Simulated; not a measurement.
Run report: SiNH₆F₃, molecular dynamics (part 1 of 3)

The run: molecular dynamics of SiNH₆F₃. Method and program: RKS PBE-D4/cc-pVDZ.

It belongs to a series of runs on one base structure; here: dynamics from the highest image of the converged band. Figures and captions count atoms from 1; the log counts them from 0 in places.

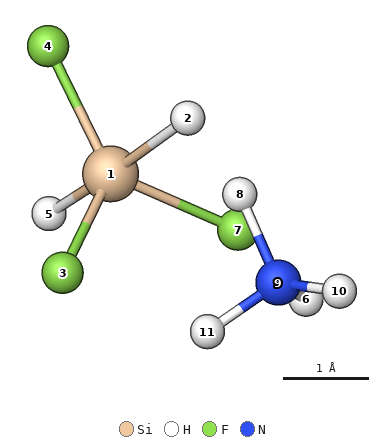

*The starting structure (ball-and-stick view, seen at a tilt; atoms are numbered from 1 in the order of the input).*

Input
```yaml
crystal:
  periodic: [false, false, false]
  atoms:
    - { symbol: Si, position_ang: [-1.126729, -0.025125, -0.84247] }
    - { symbol: H, position_ang: [-0.942006, 0.500712, 0.705917] }
    - { symbol: F, position_ang: [-0.39836, -1.509636, -0.401635] }
    - { symbol: F, position_ang: [-2.762829, 0.173173, -0.490885] }
    - { symbol: H, position_ang: [-1.354708, -0.301709, -2.305947] }
    - { symbol: H, position_ang: [1.55911, 0.578218, 0.099769] }
    - { symbol: F, position_ang: [0.226181, 1.019518, -1.19095] }
    - { symbol: H, position_ang: [0.211696, 0.286277, 1.034189] }
    - { symbol: "N", position_ang: [1.33464, 0.027231, 0.953722] }
    - { symbol: H, position_ang: [1.943212, 0.221941, 1.757426] }
    - { symbol: H, position_ang: [1.309693, -0.9705, 0.680862] }
basis:
  gaussian: { orbitals: cc-pVDZ }
hamiltonian:
  xc: pbe
  dispersion: d4
md:
  timestep: 0.5
  n_steps: 200
  ensemble: nve
  temperature: 300.0
  initial_velocities: maxwell_boltzmann
  seed: 5161
```

Machine: 2 threads of Arm Neoverse V1, 24 GiB of memory available, shared host.

Launch command:
```bash
dft run input.yaml --threads 2 --pin off --max-ram 3072MiB --backend cpu --events-out ev --progress --plain --runs-dir out
```

The program's output
```
Engine: dft, aarch64-unknown-linux-gnu
Functional definition: PBE
  parameter kappa = 0.804
  parameter beta = 0.06672455060314922
  exchange = pbe_x(kappa = kappa, mu = beta*pi^2/3)
  correlation = pbe_c(beta = beta)
1192 factors; their error is unknown
mean field evaluation 1: about -17598.2345 eV, gradient 6.5e1 eV
mean field evaluation 2: about -17583.4104 eV, gradient 1.1e2 eV
mean field evaluation 4: about -17605.2502 eV, gradient 6.2e0 eV
mean field evaluation 8: about -17605.3197 eV, gradient 1.3e-1 eV
mean field evaluation 16: about -17605.2751 eV, gradient 2.3e-4 eV
mean field -17605.27510485 eV, -646.9819268194 hartree, gradient 7.3e-5 eV, S^2 0.000000; 0 other end points of the search recorded, 0 dependent functions left out
the calculation of the forces begins
reference -17605.27513973 eV, -646.9819281011 hartree; 27, 27 occupied and 77, 77 virtual orbitals, 1192 factors
md step     0: t =     0.00 fs  T =   300.0 K  F+E_penalty+E_count = -17605.44712810 eV  E_kin = 0.349002 eV  conserved = -17605.09812610 eV  (27 SCF iters)
these checks for a lower state are left out or cut short: starts, cluster_reference, orbital_swaps, neighbouring_geometries, increment
1192 factors; their error is unknown
mean field -17605.26802560 eV, -646.9816666617 hartree, gradient 1.4e-5 eV, S^2 0.000000; 0 other end points of the search recorded, 0 dependent functions left out
the calculation of the forces begins
reference -17605.26806036 eV, -646.9816679391 hartree; 27, 27 occupied and 77, 77 virtual orbitals, 1192 factors
md step     1: t =     0.50 fs  T =   294.2 K  F+E_penalty+E_count = -17605.44026937 eV  E_kin = 0.342225 eV  conserved = -17605.09804456 eV  (30 SCF iters)
[... from here on the SCF iterations and repeated set-up lines of each step are left out, up to the last step ...]
md step     2: t =     1.00 fs  T =   278.1 K  F+E_penalty+E_count = -17605.42125123 eV  E_kin = 0.323526 eV  conserved = -17605.09772568 eV  (31 SCF iters)
md step     3: t =     1.50 fs  T =   256.1 K  F+E_penalty+E_count = -17605.39519693 eV  E_kin = 0.297919 eV  conserved = -17605.09727763 eV  (31 SCF iters)
md step     4: t =     2.00 fs  T =   234.0 K  F+E_penalty+E_count = -17605.36913126 eV  E_kin = 0.272240 eV  conserved = -17605.09689173 eV  (31 SCF iters)
md step     5: t =     2.50 fs  T =   216.9 K  F+E_penalty+E_count = -17605.34905896 eV  E_kin = 0.252321 eV  conserved = -17605.09673802 eV  (31 SCF iters)
md step     6: t =     3.00 fs  T =   206.8 K  F+E_penalty+E_count = -17605.33739917 eV  E_kin = 0.240542 eV  conserved = -17605.09685677 eV  (31 SCF iters)
md step     7: t =     3.50 fs  T =   202.2 K  F+E_penalty+E_count = -17605.33237026 eV  E_kin = 0.235233 eV  conserved = -17605.09713738 eV  (31 SCF iters)
md step     8: t =     4.00 fs  T =   199.6 K  F+E_penalty+E_count = -17605.32963085 eV  E_kin = 0.232227 eV  conserved = -17605.09740428 eV  (30 SCF iters)
md step     9: t =     4.50 fs  T =   195.5 K  F+E_penalty+E_count = -17605.32494090 eV  E_kin = 0.227414 eV  conserved = -17605.09752669 eV  (30 SCF iters)
md step    10: t =     5.00 fs  T =   188.0 K  F+E_penalty+E_count = -17605.31620788 eV  E_kin = 0.218736 eV  conserved = -17605.09747216 eV  (31 SCF iters)
md step    11: t =     5.50 fs  T =   177.8 K  F+E_penalty+E_count = -17605.30407754 eV  E_kin = 0.206788 eV  conserved = -17605.09728925 eV  (30 SCF iters)
md step    12: t =     6.00 fs  T =   166.9 K  F+E_penalty+E_count = -17605.29125387 eV  E_kin = 0.194191 eV  conserved = -17605.09706250 eV  (31 SCF iters)
md step    13: t =     6.50 fs  T =   158.5 K  F+E_penalty+E_count = -17605.28120885 eV  E_kin = 0.184335 eV  conserved = -17605.09687363 eV  (30 SCF iters)
md step    14: t =     7.00 fs  T =   154.8 K  F+E_penalty+E_count = -17605.27688690 eV  E_kin = 0.180106 eV  conserved = -17605.09678070 eV  (31 SCF iters)
md step    15: t =     7.50 fs  T =   157.3 K  F+E_penalty+E_count = -17605.27974969 eV  E_kin = 0.182936 eV  conserved = -17605.09681373 eV  (31 SCF iters)
md step    16: t =     8.00 fs  T =   165.3 K  F+E_penalty+E_count = -17605.28928200 eV  E_kin = 0.192310 eV  conserved = -17605.09697228 eV  (31 SCF iters)
md step    17: t =     8.50 fs  T =   176.9 K  F+E_penalty+E_count = -17605.30299309 eV  E_kin = 0.205768 eV  conserved = -17605.09722559 eV  (29 SCF iters)
md step    18: t =     9.00 fs  T =   188.6 K  F+E_penalty+E_count = -17605.31691851 eV  E_kin = 0.219405 eV  conserved = -17605.09751338 eV  (32 SCF iters)
md step    19: t =     9.50 fs  T =   196.7 K  F+E_penalty+E_count = -17605.32660327 eV  E_kin = 0.228852 eV  conserved = -17605.09775095 eV  (32 SCF iters)
md step    20: t =    10.00 fs  T =   198.2 K  F+E_penalty+E_count = -17605.32844607 eV  E_kin = 0.230597 eV  conserved = -17605.09784940 eV  (31 SCF iters)
md step    21: t =    10.50 fs  T =   192.0 K  F+E_penalty+E_count = -17605.32105987 eV  E_kin = 0.223305 eV  conserved = -17605.09775467 eV  (31 SCF iters)
md step    22: t =    11.00 fs  T =   179.3 K  F+E_penalty+E_count = -17605.30605375 eV  E_kin = 0.208565 eV  conserved = -17605.09748881 eV  (31 SCF iters)
md step    23: t =    11.50 fs  T =   163.7 K  F+E_penalty+E_count = -17605.28763296 eV  E_kin = 0.190472 eV  conserved = -17605.09716064 eV  (31 SCF iters)
md step    24: t =    12.00 fs  T =   149.6 K  F+E_penalty+E_count = -17605.27090732 eV  E_kin = 0.173990 eV  conserved = -17605.09691711 eV  (31 SCF iters)
md step    25: t =    12.50 fs  T =   139.9 K  F+E_penalty+E_count = -17605.25966350 eV  E_kin = 0.162807 eV  conserved = -17605.09685635 eV  (31 SCF iters)
md step    26: t =    13.00 fs  T =   135.7 K  F+E_penalty+E_count = -17605.25487916 eV  E_kin = 0.157908 eV  conserved = -17605.09697150 eV  (31 SCF iters)
md step    27: t =    13.50 fs  T =   135.5 K  F+E_penalty+E_count = -17605.25480090 eV  E_kin = 0.157630 eV  conserved = -17605.09717122 eV  (31 SCF iters)
md step    28: t =    14.00 fs  T =   136.6 K  F+E_penalty+E_count = -17605.25631205 eV  E_kin = 0.158966 eV  conserved = -17605.09734636 eV  (31 SCF iters)
md step    29: t =    14.50 fs  T =   136.8 K  F+E_penalty+E_count = -17605.25660689 eV  E_kin = 0.159180 eV  conserved = -17605.09742639 eV  (31 SCF iters)
md step    30: t =    15.00 fs  T =   134.9 K  F+E_penalty+E_count = -17605.25431844 eV  E_kin = 0.156924 eV  conserved = -17605.09739484 eV  (31 SCF iters)
md step    31: t =    15.50 fs  T =   131.1 K  F+E_penalty+E_count = -17605.24982197 eV  E_kin = 0.152545 eV  conserved = -17605.09727692 eV  (31 SCF iters)
md step    32: t =    16.00 fs  T =   127.0 K  F+E_penalty+E_count = -17605.24486897 eV  E_kin = 0.147748 eV  conserved = -17605.09712057 eV  (31 SCF iters)
md step    33: t =    16.50 fs  T =   124.5 K  F+E_penalty+E_count = -17605.24184459 eV  E_kin = 0.144865 eV  conserved = -17605.09697910 eV  (31 SCF iters)
md step    34: t =    17.00 fs  T =   125.5 K  F+E_penalty+E_count = -17605.24292150 eV  E_kin = 0.146023 eV  conserved = -17605.09689886 eV  (31 SCF iters)
md step    35: t =    17.50 fs  T =   131.0 K  F+E_penalty+E_count = -17605.24932190 eV  E_kin = 0.152413 eV  conserved = -17605.09690909 eV  (31 SCF iters)
md step    36: t =    18.00 fs  T =   140.8 K  F+E_penalty+E_count = -17605.26085525 eV  E_kin = 0.163840 eV  conserved = -17605.09701488 eV  (28 SCF iters)
md step    37: t =    18.50 fs  T =   153.6 K  F+E_penalty+E_count = -17605.27585482 eV  E_kin = 0.178663 eV  conserved = -17605.09719133 eV  (31 SCF iters)
md step    38: t =    19.00 fs  T =   166.9 K  F+E_penalty+E_count = -17605.29158397 eV  E_kin = 0.194198 eV  conserved = -17605.09738569 eV  (31 SCF iters)
md step    39: t =    19.50 fs  T =   178.4 K  F+E_penalty+E_count = -17605.30507042 eV  E_kin = 0.207540 eV  conserved = -17605.09753050 eV  (31 SCF iters)
md step    40: t =    20.00 fs  T =   186.2 K  F+E_penalty+E_count = -17605.31414688 eV  E_kin = 0.216576 eV  conserved = -17605.09757067 eV  (30 SCF iters)
md step    41: t =    20.50 fs  T =   189.8 K  F+E_penalty+E_count = -17605.31826807 eV  E_kin = 0.220770 eV  conserved = -17605.09749781 eV  (30 SCF iters)
md step    42: t =    21.00 fs  T =   190.2 K  F+E_penalty+E_count = -17605.31860042 eV  E_kin = 0.221234 eV  conserved = -17605.09736666 eV  (30 SCF iters)
md step    43: t =    21.50 fs  T =   189.0 K  F+E_penalty+E_count = -17605.31717077 eV  E_kin = 0.219903 eV  conserved = -17605.09726812 eV  (30 SCF iters)
md step    44: t =    22.00 fs  T =   187.6 K  F+E_penalty+E_count = -17605.31549803 eV  E_kin = 0.218231 eV  conserved = -17605.09726702 eV  (31 SCF iters)
md step    45: t =    22.50 fs  T =   185.9 K  F+E_penalty+E_count = -17605.31363350 eV  E_kin = 0.216281 eV  conserved = -17605.09735206 eV  (31 SCF iters)
md step    46: t =    23.00 fs  T =   183.0 K  F+E_penalty+E_count = -17605.31032006 eV  E_kin = 0.212871 eV  conserved = -17605.09744865 eV  (30 SCF iters)
md step    47: t =    23.50 fs  T =   177.6 K  F+E_penalty+E_count = -17605.30409386 eV  E_kin = 0.206614 eV  conserved = -17605.09747968 eV  (32 SCF iters)
md step    48: t =    24.00 fs  T =   169.4 K  F+E_penalty+E_count = -17605.29444660 eV  E_kin = 0.197028 eV  conserved = -17605.09741831 eV  (31 SCF iters)
md step    49: t =    24.50 fs  T =   159.0 K  F+E_penalty+E_count = -17605.28226592 eV  E_kin = 0.184973 eV  conserved = -17605.09729283 eV  (31 SCF iters)
md step    50: t =    25.00 fs  T =   148.1 K  F+E_penalty+E_count = -17605.26944316 eV  E_kin = 0.172287 eV  conserved = -17605.09715638 eV  (30 SCF iters)
md step    51: t =    25.50 fs  T =   138.4 K  F+E_penalty+E_count = -17605.25808352 eV  E_kin = 0.161032 eV  conserved = -17605.09705182 eV  (30 SCF iters)
md step    52: t =    26.00 fs  T =   131.4 K  F+E_penalty+E_count = -17605.24983368 eV  E_kin = 0.152837 eV  conserved = -17605.09699694 eV  (30 SCF iters)
md step    53: t =    26.50 fs  T =   127.7 K  F+E_penalty+E_count = -17605.24556931 eV  E_kin = 0.148579 eV  conserved = -17605.09698999 eV  (31 SCF iters)
md step    54: t =    27.00 fs  T =   127.5 K  F+E_penalty+E_count = -17605.24538725 eV  E_kin = 0.148365 eV  conserved = -17605.09702219 eV  (31 SCF iters)
md step    55: t =    27.50 fs  T =   130.4 K  F+E_penalty+E_count = -17605.24873105 eV  E_kin = 0.151646 eV  conserved = -17605.09708460 eV  (29 SCF iters)
md step    56: t =    28.00 fs  T =   135.3 K  F+E_penalty+E_count = -17605.25454724 eV  E_kin = 0.157381 eV  conserved = -17605.09716601 eV  (30 SCF iters)
md step    57: t =    28.50 fs  T =   141.2 K  F+E_penalty+E_count = -17605.26149463 eV  E_kin = 0.164248 eV  conserved = -17605.09724668 eV  (30 SCF iters)
md step    58: t =    29.00 fs  T =   147.0 K  F+E_penalty+E_count = -17605.26827864 eV  E_kin = 0.170980 eV  conserved = -17605.09729873 eV  (30 SCF iters)
md step    59: t =    29.50 fs  T =   152.0 K  F+E_penalty+E_count = -17605.27409083 eV  E_kin = 0.176793 eV  conserved = -17605.09729807 eV  (30 SCF iters)
md step    60: t =    30.00 fs  T =   156.2 K  F+E_penalty+E_count = -17605.27895999 eV  E_kin = 0.181715 eV  conserved = -17605.09724523 eV  (29 SCF iters)
md step    61: t =    30.50 fs  T =   160.3 K  F+E_penalty+E_count = -17605.28371420 eV  E_kin = 0.186538 eV  conserved = -17605.09717646 eV  (29 SCF iters)
md step    62: t =    31.00 fs  T =   165.3 K  F+E_penalty+E_count = -17605.28940919 eV  E_kin = 0.192262 eV  conserved = -17605.09714751 eV  (30 SCF iters)
md step    63: t =    31.50 fs  T =   171.3 K  F+E_penalty+E_count = -17605.29648922 eV  E_kin = 0.199297 eV  conserved = -17605.09719197 eV  (29 SCF iters)
md step    64: t =    32.00 fs  T =   177.9 K  F+E_penalty+E_count = -17605.30428804 eV  E_kin = 0.206997 eV  conserved = -17605.09729075 eV  (29 SCF iters)
md step    65: t =    32.50 fs  T =   183.9 K  F+E_penalty+E_count = -17605.31130494 eV  E_kin = 0.213919 eV  conserved = -17605.09738547 eV  (29 SCF iters)
md step    66: t =    33.00 fs  T =   187.9 K  F+E_penalty+E_count = -17605.31606291 eV  E_kin = 0.218638 eV  conserved = -17605.09742501 eV  (29 SCF iters)
md step    67: t =    33.50 fs  T =   189.5 K  F+E_penalty+E_count = -17605.31788358 eV  E_kin = 0.220485 eV  conserved = -17605.09739872 eV  (29 SCF iters)
md step    68: t =    34.00 fs  T =   188.9 K  F+E_penalty+E_count = -17605.31708475 eV  E_kin = 0.219754 eV  conserved = -17605.09733027 eV  (30 SCF iters)
md step    69: t =    34.50 fs  T =   186.9 K  F+E_penalty+E_count = -17605.31466567 eV  E_kin = 0.217418 eV  conserved = -17605.09724791 eV  (30 SCF iters)
md step    70: t =    35.00 fs  T =   184.6 K  F+E_penalty+E_count = -17605.31189020 eV  E_kin = 0.214725 eV  conserved = -17605.09716542 eV  (30 SCF iters)
md step    71: t =    35.50 fs  T =   183.1 K  F+E_penalty+E_count = -17605.31005264 eV  E_kin = 0.212967 eV  conserved = -17605.09708606 eV  (29 SCF iters)
md step    72: t =    36.00 fs  T =   183.4 K  F+E_penalty+E_count = -17605.31039236 eV  E_kin = 0.213376 eV  conserved = -17605.09701633 eV  (30 SCF iters)
md step    73: t =    36.50 fs  T =   186.5 K  F+E_penalty+E_count = -17605.31397290 eV  E_kin = 0.217001 eV  conserved = -17605.09697221 eV  (29 SCF iters)
md step    74: t =    37.00 fs  T =   192.9 K  F+E_penalty+E_count = -17605.32143702 eV  E_kin = 0.224464 eV  conserved = -17605.09697268 eV  (29 SCF iters)
md step    75: t =    37.50 fs  T =   202.6 K  F+E_penalty+E_count = -17605.33273441 eV  E_kin = 0.235709 eV  conserved = -17605.09702547 eV  (27 SCF iters)
md step    76: t =    38.00 fs  T =   214.8 K  F+E_penalty+E_count = -17605.34702266 eV  E_kin = 0.249906 eV  conserved = -17605.09711692 eV  (29 SCF iters)
md step    77: t =    38.50 fs  T =   228.4 K  F+E_penalty+E_count = -17605.36288839 eV  E_kin = 0.265675 eV  conserved = -17605.09721344 eV  (29 SCF iters)
md step    78: t =    39.00 fs  T =   242.0 K  F+E_penalty+E_count = -17605.37885822 eV  E_kin = 0.281581 eV  conserved = -17605.09727739 eV  (29 SCF iters)
md step    79: t =    39.50 fs  T =   255.0 K  F+E_penalty+E_count = -17605.39395126 eV  E_kin = 0.296659 eV  conserved = -17605.09729217 eV  (29 SCF iters)
md step    80: t =    40.00 fs  T =   267.0 K  F+E_penalty+E_count = -17605.40790578 eV  E_kin = 0.310627 eV  conserved = -17605.09727874 eV  (29 SCF iters)
md step    81: t =    40.50 fs  T =   278.1 K  F+E_penalty+E_count = -17605.42085568 eV  E_kin = 0.323572 eV  conserved = -17605.09728392 eV  (29 SCF iters)
md step    82: t =    41.00 fs  T =   288.2 K  F+E_penalty+E_count = -17605.43264589 eV  E_kin = 0.335304 eV  conserved = -17605.09734145 eV  (30 SCF iters)
md step    83: t =    41.50 fs  T =   296.5 K  F+E_penalty+E_count = -17605.44235841 eV  E_kin = 0.344922 eV  conserved = -17605.09743671 eV  (30 SCF iters)
md step    84: t =    42.00 fs  T =   301.7 K  F+E_penalty+E_count = -17605.44854369 eV  E_kin = 0.351030 eV  conserved = -17605.09751322 eV  (29 SCF iters)
md step    85: t =    42.50 fs  T =   303.0 K  F+E_penalty+E_count = -17605.45005606 eV  E_kin = 0.352538 eV  conserved = -17605.09751788 eV  (30 SCF iters)
md step    86: t =    43.00 fs  T =   300.3 K  F+E_penalty+E_count = -17605.44683745 eV  E_kin = 0.349394 eV  conserved = -17605.09744307 eV  (30 SCF iters)
md step    87: t =    43.50 fs  T =   294.6 K  F+E_penalty+E_count = -17605.44004220 eV  E_kin = 0.342715 eV  conserved = -17605.09732730 eV  (29 SCF iters)
md step    88: t =    44.00 fs  T =   287.3 K  F+E_penalty+E_count = -17605.43147987 eV  E_kin = 0.334259 eV  conserved = -17605.09722062 eV  (31 SCF iters)
md step    89: t =    44.50 fs  T =   280.0 K  F+E_penalty+E_count = -17605.42286060 eV  E_kin = 0.325709 eV  conserved = -17605.09715197 eV  (31 SCF iters)
md step    90: t =    45.00 fs  T =   273.5 K  F+E_penalty+E_count = -17605.41533196 eV  E_kin = 0.318211 eV  conserved = -17605.09712132 eV  (30 SCF iters)
md step    91: t =    45.50 fs  T =   268.5 K  F+E_penalty+E_count = -17605.40943854 eV  E_kin = 0.312324 eV  conserved = -17605.09711461 eV  (29 SCF iters)
md step    92: t =    46.00 fs  T =   264.9 K  F+E_penalty+E_count = -17605.40531102 eV  E_kin = 0.308191 eV  conserved = -17605.09711978 eV  (29 SCF iters)
md step    93: t =    46.50 fs  T =   262.8 K  F+E_penalty+E_count = -17605.40285014 eV  E_kin = 0.305718 eV  conserved = -17605.09713249 eV  (30 SCF iters)
md step    94: t =    47.00 fs  T =   261.9 K  F+E_penalty+E_count = -17605.40181968 eV  E_kin = 0.304670 eV  conserved = -17605.09714924 eV  (27 SCF iters)
md step    95: t =    47.50 fs  T =   262.0 K  F+E_penalty+E_count = -17605.40192236 eV  E_kin = 0.304761 eV  conserved = -17605.09716135 eV  (30 SCF iters)
md step    96: t =    48.00 fs  T =   262.9 K  F+E_penalty+E_count = -17605.40295140 eV  E_kin = 0.305798 eV  conserved = -17605.09715385 eV  (31 SCF iters)
md step    97: t =    48.50 fs  T =   264.7 K  F+E_penalty+E_count = -17605.40501856 eV  E_kin = 0.307903 eV  conserved = -17605.09711532 eV  (31 SCF iters)
md step    98: t =    49.00 fs  T =   267.9 K  F+E_penalty+E_count = -17605.40870753 eV  E_kin = 0.311654 eV  conserved = -17605.09705377 eV  (31 SCF iters)
md step    99: t =    49.50 fs  T =   273.3 K  F+E_penalty+E_count = -17605.41492528 eV  E_kin = 0.317920 eV  conserved = -17605.09700548 eV  (32 SCF iters)
md step   100: t =    50.00 fs  T =   281.4 K  F+E_penalty+E_count = -17605.42434263 eV  E_kin = 0.327321 eV  conserved = -17605.09702166 eV  (31 SCF iters)
md step   101: t =    50.50 fs  T =   291.8 K  F+E_penalty+E_count = -17605.43664461 eV  E_kin = 0.339514 eV  conserved = -17605.09713110 eV  (31 SCF iters)
md step   102: t =    51.00 fs  T =   303.3 K  F+E_penalty+E_count = -17605.45013012 eV  E_kin = 0.352823 eV  conserved = -17605.09730743 eV  (31 SCF iters)
md step   103: t =    51.50 fs  T =   313.5 K  F+E_penalty+E_count = -17605.46213312 eV  E_kin = 0.364661 eV  conserved = -17605.09747199 eV  (31 SCF iters)
md step   104: t =    52.00 fs  T =   320.3 K  F+E_penalty+E_count = -17605.47019943 eV  E_kin = 0.372658 eV  conserved = -17605.09754156 eV  (31 SCF iters)
md step   105: t =    52.50 fs  T =   323.1 K  F+E_penalty+E_count = -17605.47331911 eV  E_kin = 0.375834 eV  conserved = -17605.09748490 eV  (30 SCF iters)
md step   106: t =    53.00 fs  T =   322.4 K  F+E_penalty+E_count = -17605.47238093 eV  E_kin = 0.375036 eV  conserved = -17605.09734472 eV  (30 SCF iters)
md step   107: t =    53.50 fs  T =   320.1 K  F+E_penalty+E_count = -17605.46953557 eV  E_kin = 0.372330 eV  conserved = -17605.09720533 eV  (30 SCF iters)
md step   108: t =    54.00 fs  T =   317.9 K  F+E_penalty+E_count = -17605.46693619 eV  E_kin = 0.369802 eV  conserved = -17605.09713407 eV  (30 SCF iters)
md step   109: t =    54.50 fs  T =   316.8 K  F+E_penalty+E_count = -17605.46571714 eV  E_kin = 0.368574 eV  conserved = -17605.09714265 eV  (30 SCF iters)
```

Timing: the PBE-D4/cc-pVDZ dynamics run behind this (11 atoms in its input) took 6.3 min on 2 threads of Arm Neoverse V1. The machine was shared with other jobs. The program was a development build.
